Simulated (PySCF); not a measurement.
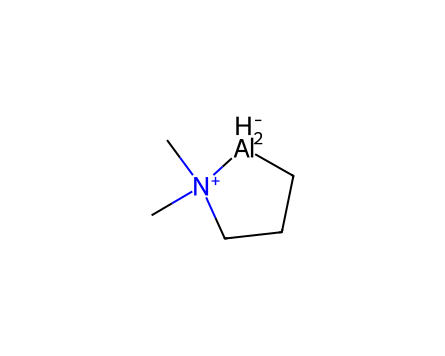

Figure drawn from computed geometries.

> Give its SMILES.

C[N+]1(C)CC[CH2][AlH2-]1

> Give the formula, hydrogens included.

C5H14AlN.

Timing: the PBE0-D3(BJ)/def2-SVP geometry optimisation behind this (21 atoms in its input) took 3.1 min of wall time on one thread (processor not recorded).
